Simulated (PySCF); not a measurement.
# C2H4BNS2: core binding energies at several levels of theory

How much do the core binding energies of C2H4BNS2 (`NB1SC=CS1`) depend on the level of theory, and what does each level cost?

The runs use PySCF 2.14.0, with density-fitted response routines of our own; the level of theory stands in each step. All values are computed, except where a source is named. Atoms count from 0, in the outputs and in this text.

### Step 1. The molecule as given

10 atoms, charge 0, multiplicity 1; geometry from: GFN2-xTB. The atoms were then displaced at random by about 0.01 Å, so the start is not that level's minimum.

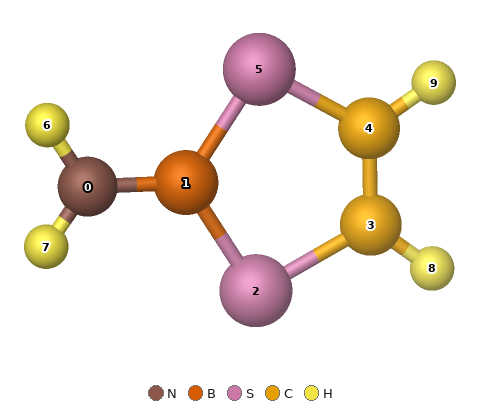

As it starts; nitrogen brown, boron orange, sulfur pink, carbon amber, hydrogen yellow, atoms numbered.

### Step 2. Optimising the geometry at PBE0-D3(BJ)/def2-SVP

The job: settings as JSON, then the geometry in Å.

```
{"job": {"xc": "PBE0", "basis": "def2-SVP", "d3": "d3bj", "grid": 1, "shake": 0.01, "kind": "geom"}, "charge": 0, "multiplicity": 1}
N     -2.194130     0.353840     0.033620
B     -0.851710     0.139540     0.008250
S     -0.108080    -1.399080     0.590770
C      1.575920    -0.881360     0.235550
C      1.737820     0.316120    -0.301480
S      0.359650     1.354270    -0.609770
H     -2.622160     1.231810    -0.295210
H     -2.870120    -0.280810     0.365150
H      2.322530    -1.579360     0.488290
H      2.700720     0.724090    -0.536220
```

Started as:

```
$ OMP_NUM_THREADS=1 python probes_run.py task.json out
```

One launch serves the whole session: the jobs run in the order shown.

The program printed:

```text
step   0  E = -953.87633919  max force = 0.046701
step   1  E = -953.88054734  max force = 0.006011
step   2  E = -953.88114395  max force = 0.007501
step   3  E = -953.88191230  max force = 0.002166
step   4  E = -953.88203226  max force = 0.002817
step   5  E = -953.88213923  max force = 0.001280
step   6  E = -953.88218021  max force = 0.001156
step   7  E = -953.88220182  max force = 0.000609
step   8  E = -953.88221475  max force = 0.000211
optimisation converged
```

Run time: 52 s. Hardware: 1 thread of Arm Neoverse V1, shared host; peak memory 0.45 GiB.

Along the way:

```
step  energy from step 0 (eV)  largest force component (eV/Å)
   0                   0.0000                          2.4015
   1                  -0.1145                          0.3091
   2                  -0.1307                          0.3857
   3                  -0.1517                          0.1114
   4                  -0.1549                          0.1449
   5                  -0.1578                          0.0658
   6                  -0.1589                          0.0594
   7                  -0.1595                          0.0313
   8                  -0.1599                          0.0109
```

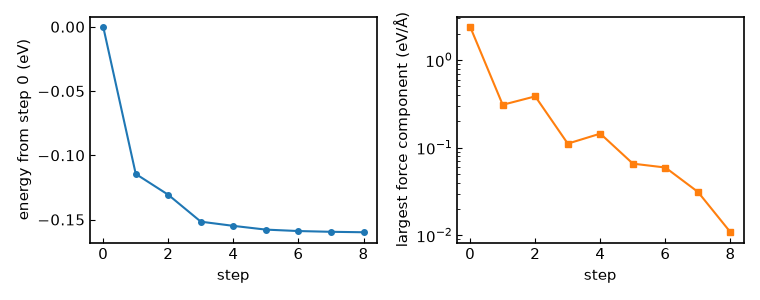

Energy and largest force along the relaxation.

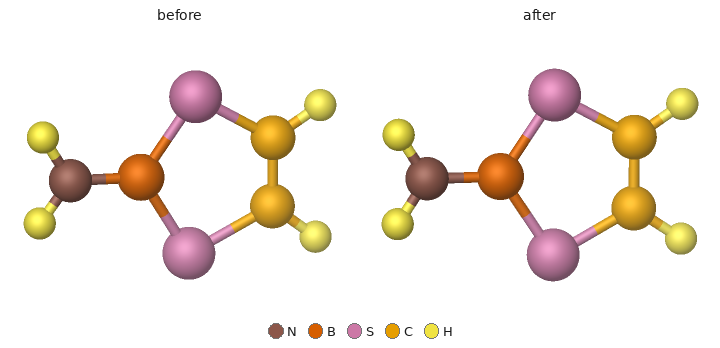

The geometry before (left) and after (right).

Distances of close pairs at the start and the end, largest changes first:

```csv
bond,before (Å),after (Å),change (Å)
S2–C3,1.797,1.747,-0.050
N0–B1,1.360,1.401,+0.041
C3–H8,1.053,1.092,+0.039
N0–H7,0.985,1.010,+0.025
C3–C4,1.322,1.344,+0.022
N0–H6,1.031,1.010,-0.021
C4–H9,1.072,1.092,+0.020
B1–S2,1.805,1.825,+0.019
```

The end geometry stands in the next job.

| at the end point | value |
| --- | --- |
| point group (found at 0.08 Å tolerance) | C2v |
| rotational constants (GHz, main isotopes) | 3.118, 2.828, 1.483 |
| dipole moment (D) | 1.33 |

### Step 3. Core holes by ΔSCF: SCAN, X2C

The job: settings as JSON, then the geometry in Å.

```
{"job": {"kind": "xps"}, "charge": 0, "multiplicity": 1}
N     -2.246214     0.331005    -0.060693
B     -0.860932     0.128612    -0.022755
S     -0.064146    -1.320891     0.748177
C      1.567523    -0.823978     0.369291
C      1.754808     0.332101    -0.289948
S      0.358663     1.282722    -0.737717
H     -2.672784     1.139434    -0.490302
H     -2.908616    -0.325665     0.326756
H      2.381719    -1.478005     0.687416
H      2.738033     0.718322    -0.564896
```

With the program's defaults for keys left out, this is: delta-SCF UKS SCAN, pcX-2 on the ionised atom, pcseg-1 elsewhere, spin-free X2C.

The program printed:

```text
ground state, core basis on atom 0 (N), 143 functions
  cycle   1  E = -956.58358220  |g| = 4.59e-01
  cycle   2  E = -956.53596046  |g| = 6.58e-01
  cycle   3  E = -956.63119794  |g| = 1.05e-01
  cycle   4  E = -956.63422628  |g| = 2.32e-02
  cycle   5  E = -956.63436512  |g| = 8.05e-03
  cycle   6  E = -956.63437451  |g| = 4.40e-03
  cycle   7  E = -956.63438011  |g| = 1.62e-03
  cycle   8  E = -956.63438335  |g| = 3.24e-04
  E(ground) = -956.66941566 Eh
hole in N 1s of atom 0
  cycle   1  E = -941.03936130  |g| = 1.86e+00
  cycle   2  E = -938.58730303  |g| = 2.49e+00
  cycle   3  E = -941.09077005  |g| = 1.02e+00
  cycle   4  E = -941.60658099  |g| = 4.81e-01
  cycle   5  E = -941.72625790  |g| = 1.61e-01
  cycle   6  E = -941.74013565  |g| = 4.02e-02
  cycle   7  E = -941.74101697  |g| = 1.53e-02
  cycle   8  E = -941.74112309  |g| = 7.83e-03
  cycle   9  E = -941.74115703  |g| = 1.60e-03
  cycle  10  E = -941.74116218  |g| = 1.52e-03
  cycle  11  E = -941.74116268  |g| = 5.54e-04
  cycle  12  E = -941.74116324  |g| = 1.09e-04
  E(ion) = -941.77580609 Eh   <S^2> = 0.7641   hole on atom = 1.000   binding energy = 405.276 eV
ground state, core basis on atom 1 (B), 143 functions
  cycle   1  E = -956.61726406  |g| = 6.03e-02
  cycle   2  E = -956.61596607  |g| = 7.66e-02
  cycle   3  E = -956.61769724  |g| = 1.93e-02
  cycle   4  E = -956.61779564  |g| = 8.97e-03
  cycle   5  E = -956.61781836  |g| = 8.70e-04
  cycle   6  E = -956.61781878  |g| = 2.88e-04
  E(ground) = -956.65666508 Eh
hole in B 1s of atom 1
  cycle   1  E = -948.96928323  |g| = 1.19e+00
  cycle   2  E = -946.96681938  |g| = 2.20e+00
  cycle   3  E = -949.16538642  |g| = 5.90e-01
  cycle   4  E = -949.24280165  |g| = 5.14e-01
  cycle   5  E = -949.39801757  |g| = 8.45e-02
  cycle   6  E = -949.40086575  |g| = 4.21e-02
  cycle   7  E = -949.40154160  |g| = 2.24e-02
  cycle   8  E = -949.40186331  |g| = 4.70e-03
  cycle   9  E = -949.40190317  |g| = 2.81e-03
  cycle  10  E = -949.40191848  |g| = 1.48e-03
  cycle  11  E = -949.40192091  |g| = 1.54e-03
  cycle  12  E = -949.40192120  |g| = 5.35e-04
  cycle  13  E = -949.40192116  |g| = 1.18e-04
  E(ion) = -949.44296150 Eh   <S^2> = 0.8150   hole on atom = 1.000   binding energy = 196.295 eV
ground state, core basis on atom 2 (S), 154 functions
  cycle   1  E = -956.76927253  |g| = 4.05e-01
  cycle   2  E = -956.76886271  |g| = 5.31e-02
  cycle   3  E = -956.76680253  |g| = 9.70e-02
  cycle   4  E = -956.76960626  |g| = 8.36e-03
  cycle   5  E = -956.76960975  |g| = 6.75e-03
  cycle   6  E = -956.76962369  |g| = 1.23e-03
  cycle   7  E = -956.76962441  |g| = 2.87e-04
  E(ground) = -956.79295256 Eh
hole in S 1s of atom 2
  cycle   1  E = -864.52574130  |g| = 5.08e+00
  cycle   2  E = -862.95478007  |g| = 2.73e+00
  cycle   3  E = -857.46705628  |g| = 2.98e+00
  cycle   4  E = -865.66925485  |g| = 3.72e-01
  cycle   5  E = -865.55705862  |g| = 5.94e-01
  cycle   6  E = -865.74399646  |g| = 7.34e-02
  cycle   7  E = -865.74590629  |g| = 4.02e-02
  cycle   8  E = -865.74675575  |g| = 1.01e-02
  cycle   9  E = -865.74681871  |g| = 2.89e-03
  cycle  10  E = -865.74682325  |g| = 9.84e-04
  cycle  11  E = -865.74682316  |g| = 6.10e-04
  cycle  12  E = -865.74682304  |g| = 1.42e-04
  E(ion) = -865.76247587 Eh   <S^2> = 0.7515   hole on atom = 1.000   binding energy = 2477.065 eV
hole in S 2p of atom 2
  cycle   1  E = -950.07876756  |g| = 1.52e+00
  cycle   2  E = -948.25904891  |g| = 1.98e+00
  cycle   3  E = -949.84022618  |g| = 1.01e+00
  cycle   4  E = -950.49485525  |g| = 2.42e-01
  cycle   5  E = -950.49229169  |g| = 2.52e-01
  cycle   6  E = -950.52412092  |g| = 5.25e-02
  cycle   7  E = -950.52525130  |g| = 2.24e-02
  cycle   8  E = -950.52547354  |g| = 8.74e-03
  cycle   9  E = -950.52551771  |g| = 2.25e-03
  cycle  10  E = -950.52552074  |g| = 1.68e-03
  cycle  11  E = -950.52552263  |g| = 5.16e-04
  cycle  12  E = -950.52552421  |g| = 3.36e-04
  E(ion) = -950.55629184 Eh   <S^2> = 0.7543   hole on atom = 1.001   binding energy = 169.708 eV
  2p3/2 = 169.169 eV   2p1/2 = 170.404 eV
ground state, core basis on atom 3 (C), 143 functions
  cycle   1  E = -956.62353336  |g| = 6.40e-02
  cycle   2  E = -956.62306848  |g| = 5.24e-02
  cycle   3  E = -956.62355474  |g| = 3.12e-02
  cycle   4  E = -956.62377515  |g| = 1.07e-02
  cycle   5  E = -956.62381086  |g| = 1.80e-03
  cycle   6  E = -956.62381253  |g| = 3.56e-04
  E(ground) = -956.66124408 Eh
hole in C 1s of atom 3
  cycle   1  E = -945.34090723  |g| = 1.52e+00
  cycle   2  E = -943.47974682  |g| = 2.35e+00
  cycle   3  E = -945.66951536  |g| = 6.56e-01
  cycle   4  E = -945.77379733  |g| = 5.21e-01
  cycle   5  E = -945.92955368  |g| = 1.30e-01
  cycle   6  E = -945.93558423  |g| = 6.54e-02
  cycle   7  E = -945.93785146  |g| = 2.28e-02
  cycle   8  E = -945.93825924  |g| = 8.13e-03
  cycle   9  E = -945.93835903  |g| = 5.62e-03
  cycle  10  E = -945.93842188  |g| = 4.59e-03
  cycle  11  E = -945.93844916  |g| = 1.60e-03
  cycle  12  E = -945.93845277  |g| = 1.01e-03
  cycle  13  E = -945.93845462  |g| = 4.29e-04
  E(ion) = -945.97739242 Eh   <S^2> = 0.8107   hole on atom = 1.000   binding energy = 290.722 eV
```

Wall time 30 s (1 thread of Arm Neoverse V1, shared host); peak memory 0.49 GiB.

The holes in one table. −ε is the ground-state orbital energy:

| hole | stands for | environment | ΔSCF (eV; 2p as the shell's mean) | −ε (eV) | ⟨S²⟩ |
| --- | --- | --- | --- | --- | --- |
| N1s on N0 | N0 | nitrogen bonded to B, 2 H | 405.28 | 386.2 | 0.764 |
| B1s on B1 | B1 | boron bonded to N, 2 S, in a 5-membered ring | 196.29 | 181.2 | 0.815 |
| S1s on S2 | S2, S5 | sulfur bonded to C, B, in a 5-membered ring | 2477.07 | 2415.1 | 0.751 |
| S2p on S2 | S2, S5 | sulfur bonded to C, B, in a 5-membered ring | 169.58 | 158.2 | 0.754 |
| C1s on C3 | C3, C4 | alkene CH | 290.72 | 274.7 | 0.811 |

Each hole run stands for the others of its class of like atoms.

With the spin-orbit splitting: S2 2p3/2 169.17, 2p1/2 170.40 eV. The table gives each 2p level as the mean over the whole 2p shell (two parts 2p3/2, one part 2p1/2), which differs a little from the single hole in the log.

### Step 4. Core-electron binding energies: B3LYP, X2C

The job, as its differences from that of step 3:

```diff
@@ -1,2 +1,2 @@
-{"job": {"kind": "xps"}, "charge": 0, "multiplicity": 1}
+{"job": {"kind": "xps", "xc": "B3LYP"}, "charge": 0, "multiplicity": 1}
 N     -2.246214     0.331005    -0.060693
```

With the program's defaults for keys left out, this is: delta-SCF UKS B3LYP, pcX-2 on the ionised atom, pcseg-1 elsewhere, spin-free X2C.

The program printed:

```text
ground state, core basis on atom 0 (N), 143 functions
  cycle   1  E = -956.67551286  |g| = 4.03e-01
  cycle   2  E = -956.65301877  |g| = 5.37e-01
  cycle   3  E = -956.71225671  |g| = 7.14e-02
  cycle   4  E = -956.71355674  |g| = 1.98e-02
  cycle   5  E = -956.71365585  |g| = 7.50e-03
  cycle   6  E = -956.71366992  |g| = 2.59e-03
  cycle   7  E = -956.71367192  |g| = 3.12e-04
  E(ground) = -956.71350082 Eh
hole in N 1s of atom 0
  cycle   1  E = -941.12737818  |g| = 1.87e+00
  cycle   2  E = -940.55655000  |g| = 2.00e+00
  cycle   3  E = -941.72587637  |g| = 4.19e-01
  cycle   4  E = -941.74846767  |g| = 3.43e-01
  cycle   5  E = -941.82275649  |g| = 3.22e-02
  cycle   6  E = -941.82322993  |g| = 1.22e-02
  cycle   7  E = -941.82331284  |g| = 3.63e-03
  cycle   8  E = -941.82332033  |g| = 1.40e-03
  cycle   9  E = -941.82332287  |g| = 3.27e-04
  E(ion) = -941.82322783 Eh   <S^2> = 0.7579   hole on atom = 1.000   binding energy = 405.185 eV
ground state, core basis on atom 1 (B), 143 functions
  cycle   1  E = -956.69935107  |g| = 3.82e-02
  cycle   2  E = -956.69918869  |g| = 3.31e-02
  cycle   3  E = -956.69946443  |g| = 1.22e-02
  cycle   4  E = -956.69951026  |g| = 2.45e-03
  cycle   5  E = -956.69951343  |g| = 3.80e-04
  E(ground) = -956.69930311 Eh
hole in B 1s of atom 1
  cycle   1  E = -949.03666776  |g| = 1.19e+00
  cycle   2  E = -947.42013813  |g| = 2.06e+00
  cycle   3  E = -949.32328219  |g| = 4.89e-01
  cycle   4  E = -949.39302940  |g| = 3.88e-01
  cycle   5  E = -949.47433582  |g| = 7.81e-02
  cycle   6  E = -949.47698987  |g| = 2.24e-02
  cycle   7  E = -949.47718225  |g| = 1.08e-02
  cycle   8  E = -949.47725347  |g| = 1.88e-03
  cycle   9  E = -949.47725957  |g| = 8.94e-04
  cycle  10  E = -949.47726103  |g| = 4.12e-04
  E(ion) = -949.47707603 Eh   <S^2> = 0.7701   hole on atom = 1.000   binding energy = 196.527 eV
ground state, core basis on atom 2 (S), 154 functions
  cycle   1  E = -956.83766881  |g| = 2.24e-01
  cycle   2  E = -956.83767568  |g| = 4.52e-02
  cycle   3  E = -956.83739324  |g| = 4.63e-02
  cycle   4  E = -956.83789562  |g| = 1.57e-02
  cycle   5  E = -956.83796154  |g| = 2.66e-03
  cycle   6  E = -956.83796523  |g| = 4.52e-04
  E(ground) = -956.83800797 Eh
hole in S 1s of atom 2
  cycle   1  E = -864.67743378  |g| = 5.14e+00
  cycle   2  E = -863.36431305  |g| = 2.67e+00
  cycle   3  E = -859.16288959  |g| = 2.80e+00
  cycle   4  E = -865.83420328  |g| = 3.09e-01
  cycle   5  E = -865.79329796  |g| = 4.30e-01
  cycle   6  E = -865.88496863  |g| = 5.48e-02
  cycle   7  E = -865.88622474  |g| = 1.94e-02
  cycle   8  E = -865.88642379  |g| = 4.74e-03
  cycle   9  E = -865.88643563  |g| = 1.52e-03
  cycle  10  E = -865.88643684  |g| = 3.94e-04
  E(ion) = -865.88646041 Eh   <S^2> = 0.7515   hole on atom = 1.000   binding energy = 2474.918 eV
hole in S 2p of atom 2
  cycle   1  E = -950.17730843  |g| = 1.52e+00
  cycle   2  E = -949.90155633  |g| = 1.40e+00
  cycle   3  E = -950.48211729  |g| = 4.53e-01
  cycle   4  E = -950.58708140  |g| = 2.13e-01
  cycle   5  E = -950.60872203  |g| = 7.78e-02
  cycle   6  E = -950.61163082  |g| = 1.80e-02
  cycle   7  E = -950.61178201  |g| = 3.91e-03
  cycle   8  E = -950.61178932  |g| = 1.66e-03
  cycle   9  E = -950.61179046  |g| = 3.38e-04
  E(ion) = -950.61183729 Eh   <S^2> = 0.7526   hole on atom = 1.001   binding energy = 169.423 eV
  2p3/2 = 168.926 eV   2p1/2 = 170.150 eV
ground state, core basis on atom 3 (C), 143 functions
  cycle   1  E = -956.70384543  |g| = 4.30e-02
  cycle   2  E = -956.70373031  |g| = 2.58e-02
  cycle   3  E = -956.70373957  |g| = 2.51e-02
  cycle   4  E = -956.70391153  |g| = 3.10e-03
  cycle   5  E = -956.70391276  |g| = 7.02e-04
  cycle   6  E = -956.70391298  |g| = 1.23e-04
  E(ground) = -956.70386853 Eh
hole in C 1s of atom 3
  cycle   1  E = -945.42987567  |g| = 1.53e+00
  cycle   2  E = -944.02818298  |g| = 2.21e+00
  cycle   3  E = -945.87541349  |g| = 4.88e-01
  cycle   4  E = -945.93103890  |g| = 3.83e-01
  cycle   5  E = -946.01460903  |g| = 9.08e-02
  cycle   6  E = -946.01809166  |g| = 2.77e-02
  cycle   7  E = -946.01851367  |g| = 9.67e-03
  cycle   8  E = -946.01858159  |g| = 2.46e-03
  cycle   9  E = -946.01859078  |g| = 1.65e-03
  cycle  10  E = -946.01859479  |g| = 9.49e-04
  cycle  11  E = -946.01859646  |g| = 2.92e-04
  E(ion) = -946.01854187 Eh   <S^2> = 0.7724   hole on atom = 1.000   binding energy = 290.763 eV
```

Wall time 39 s (1 thread of Arm Neoverse V1, shared host); peak memory 0.56 GiB.

Binding energies by hole, beside the orbital energy of the ground state; the difference holds orbital relaxation and, for a density functional, its self-interaction error:

| hole | stands for | environment | ΔSCF (eV; 2p as the shell's mean) | −ε (eV) | ⟨S²⟩ |
| --- | --- | --- | --- | --- | --- |
| N1s on N0 | N0 | nitrogen bonded to B, 2 H | 405.18 | 390.0 | 0.758 |
| B1s on B1 | B1 | boron bonded to N, 2 S, in a 5-membered ring | 196.53 | 184.8 | 0.770 |
| S1s on S2 | S2, S5 | sulfur bonded to C, B, in a 5-membered ring | 2474.92 | 2425.2 | 0.751 |
| S2p on S2 | S2, S5 | sulfur bonded to C, B, in a 5-membered ring | 169.33 | 160.4 | 0.753 |
| C1s on C3 | C3, C4 | alkene CH | 290.76 | 277.9 | 0.772 |

Each hole run stands for the others of its class of like atoms.

With the spin-orbit splitting: S2 2p3/2 168.93, 2p1/2 170.15 eV. The table gives each 2p level as the mean over the whole 2p shell (two parts 2p3/2, one part 2p1/2), which differs a little from the single hole in the log.

### Step 5. Core holes by ΔSCF: PBE0, X2C

The job, as its differences from that of step 4:

```diff
@@ -1,2 +1,2 @@
-{"job": {"kind": "xps", "xc": "B3LYP"}, "charge": 0, "multiplicity": 1}
+{"job": {"kind": "xps", "xc": "PBE0"}, "charge": 0, "multiplicity": 1}
 N     -2.246214     0.331005    -0.060693
```

Method: delta-SCF UKS PBE0, pcX-2 on the ionised atom, pcseg-1 elsewhere, spin-free X2C.

The program printed:

```text
ground state, core basis on atom 0 (N), 143 functions
  cycle   1  E = -956.17618857  |g| = 3.47e-01
  cycle   2  E = -956.17077699  |g| = 4.11e-01
  cycle   3  E = -956.20477839  |g| = 6.05e-02
  cycle   4  E = -956.20565934  |g| = 1.79e-02
  cycle   5  E = -956.20574608  |g| = 6.15e-03
  cycle   6  E = -956.20575714  |g| = 1.99e-03
  cycle   7  E = -956.20575563  |g| = 3.07e-04
  E(ground) = -956.20542891 Eh
hole in N 1s of atom 0
  cycle   1  E = -940.63460239  |g| = 1.87e+00
  cycle   2  E = -940.22524532  |g| = 1.87e+00
  cycle   3  E = -941.25377681  |g| = 3.80e-01
  cycle   4  E = -941.28018944  |g| = 2.86e-01
  cycle   5  E = -941.33165394  |g| = 2.75e-02
  cycle   6  E = -941.33200944  |g| = 9.68e-03
  cycle   7  E = -941.33206291  |g| = 2.93e-03
  cycle   8  E = -941.33206730  |g| = 1.27e-03
  cycle   9  E = -941.33206807  |g| = 3.32e-04
  E(ion) = -941.33180358 Eh   <S^2> = 0.7597   hole on atom = 1.000   binding energy = 404.732 eV
ground state, core basis on atom 1 (B), 143 functions
  cycle   1  E = -956.19245801  |g| = 5.14e-02
  cycle   2  E = -956.19230772  |g| = 3.61e-02
  cycle   3  E = -956.19258275  |g| = 1.74e-02
  cycle   4  E = -956.19266416  |g| = 1.56e-03
  cycle   5  E = -956.19266553  |g| = 2.95e-04
  E(ground) = -956.19228311 Eh
hole in B 1s of atom 1
  cycle   1  E = -948.55301823  |g| = 1.19e+00
  cycle   2  E = -947.19872150  |g| = 1.92e+00
  cycle   3  E = -948.85337144  |g| = 4.63e-01
  cycle   4  E = -948.93139961  |g| = 3.27e-01
  cycle   5  E = -948.98866900  |g| = 7.04e-02
  cycle   6  E = -948.99088909  |g| = 1.69e-02
  cycle   7  E = -948.99102148  |g| = 8.05e-03
  cycle   8  E = -948.99106622  |g| = 2.07e-03
  cycle   9  E = -948.99107831  |g| = 1.12e-03
  cycle  10  E = -948.99108429  |g| = 5.26e-04
  cycle  11  E = -948.99108398  |g| = 2.61e-04
  E(ion) = -948.99073815 Eh   <S^2> = 0.7821   hole on atom = 1.000   binding energy = 195.964 eV
ground state, core basis on atom 2 (S), 154 functions
  cycle   1  E = -956.33087427  |g| = 2.78e-01
  cycle   2  E = -956.33087687  |g| = 3.75e-02
  cycle   3  E = -956.33059678  |g| = 4.36e-02
  cycle   4  E = -956.33106956  |g| = 1.13e-02
  cycle   5  E = -956.33110270  |g| = 1.92e-03
  cycle   6  E = -956.33110235  |g| = 4.09e-04
  E(ground) = -956.33110201 Eh
hole in S 1s of atom 2
  cycle   1  E = -864.19198477  |g| = 5.13e+00
  cycle   2  E = -864.43262123  |g| = 2.15e+00
  cycle   3  E = -864.74937812  |g| = 1.06e+00
  cycle   4  E = -865.30401744  |g| = 4.01e-01
  cycle   5  E = -865.38206775  |g| = 1.95e-01
  cycle   6  E = -865.40006818  |g| = 3.75e-02
  cycle   7  E = -865.40064058  |g| = 1.54e-02
  cycle   8  E = -865.40075451  |g| = 3.60e-03
  cycle   9  E = -865.40076159  |g| = 4.39e-04
  E(ion) = -865.40073371 Eh   <S^2> = 0.7515   hole on atom = 1.000   binding energy = 2474.341 eV
hole in S 2p of atom 2
  cycle   1  E = -949.67602293  |g| = 1.52e+00
  cycle   2  E = -949.52022138  |g| = 1.28e+00
  cycle   3  E = -950.00996454  |g| = 3.99e-01
  cycle   4  E = -950.09274936  |g| = 1.78e-01
  cycle   5  E = -950.10804539  |g| = 6.19e-02
  cycle   6  E = -950.10989566  |g| = 1.38e-02
  cycle   7  E = -950.10998358  |g| = 2.96e-03
  cycle   8  E = -950.10998813  |g| = 1.27e-03
  cycle   9  E = -950.10998856  |g| = 2.79e-04
  E(ion) = -950.10997817 Eh   <S^2> = 0.7530   hole on atom = 1.001   binding energy = 169.285 eV
  2p3/2 = 168.793 eV   2p1/2 = 170.013 eV
ground state, core basis on atom 3 (C), 143 functions
  cycle   1  E = -956.19691097  |g| = 5.90e-02
  cycle   2  E = -956.19684273  |g| = 2.31e-02
  cycle   3  E = -956.19679671  |g| = 2.64e-02
  cycle   4  E = -956.19698659  |g| = 2.60e-03
  cycle   5  E = -956.19698747  |g| = 5.79e-04
  cycle   6  E = -956.19698714  |g| = 1.40e-04
  E(ground) = -956.19678913 Eh
hole in C 1s of atom 3
  cycle   1  E = -944.93960822  |g| = 1.53e+00
  cycle   2  E = -943.78270153  |g| = 2.07e+00
  cycle   3  E = -945.40349424  |g| = 4.57e-01
  cycle   4  E = -945.46857737  |g| = 3.12e-01
  cycle   5  E = -945.52454241  |g| = 8.11e-02
  cycle   6  E = -945.52744472  |g| = 2.06e-02
  cycle   7  E = -945.52770168  |g| = 7.84e-03
  cycle   8  E = -945.52775898  |g| = 2.69e-03
  cycle   9  E = -945.52777796  |g| = 1.82e-03
  cycle  10  E = -945.52778473  |g| = 1.15e-03
  cycle  11  E = -945.52778700  |g| = 3.15e-04
  E(ion) = -945.52759303 Eh   <S^2> = 0.7821   hole on atom = 1.000   binding energy = 290.324 eV
```

Wall time 37 s (1 thread of Arm Neoverse V1, shared host); peak memory 0.55 GiB.

Binding energies by hole, beside the orbital energy of the ground state; the difference holds orbital relaxation and, for a density functional, its self-interaction error:

```csv
hole,stands for,environment,ΔSCF (eV; 2p as the shell's mean),−ε (eV),⟨S²⟩
N1s on N0,N0,"nitrogen bonded to B, 2 H",404.73,391.8,0.760
B1s on B1,B1,"boron bonded to N, 2 S, in a 5-membered ring",195.96,185.8,0.782
S1s on S2,"S2, S5","sulfur bonded to C, B, in a 5-membered ring",2474.34,2429.9,0.752
S2p on S2,"S2, S5","sulfur bonded to C, B, in a 5-membered ring",169.20,161.6,0.753
C1s on C3,"C3, C4",alkene CH,290.32,279.3,0.782
```

Each hole run stands for the others of its class of like atoms.

With the spin-orbit splitting: S2 2p3/2 168.79, 2p1/2 170.01 eV. The table gives each 2p level as the mean over the whole 2p shell (two parts 2p3/2, one part 2p1/2), which differs a little from the single hole in the log.

(Continued in part 2 of 3.)
